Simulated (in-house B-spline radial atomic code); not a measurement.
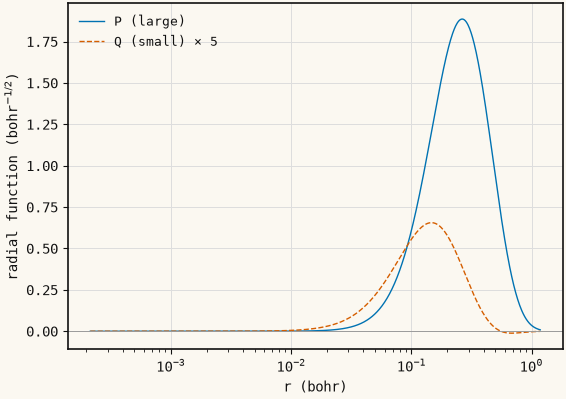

System: Np³⁷⁺ (Z = 93, 56 electrons), configuration [Kr] 4d10 4f10 (open shells shared over both j by 2j + 1). Theory: Dirac-Coulomb LDA (Slater, PW92), spherical fractional occupations, Fermi nucleus, basis-set limit (computed with an in-house B-spline radial code).

The plot shows the large and small radial components of one occupied spinor.

> Which spinor (n, l, j) is it?

It is 4f5/2. The spinor has κ = 3: the large component has l = 3 and 0 radial nodes, the small one has l = 2. The small component carries 0.29 % of the norm; ⟨r⟩ = 0.316 bohr and the eigenvalue is −1609 eV. The nodes of P give n − l − 1 and its extent picks the shell; Q has as many nodes as P for κ < 0 and one more for κ > 0.

The run behind this took 1 s on one thread (processor not recorded).
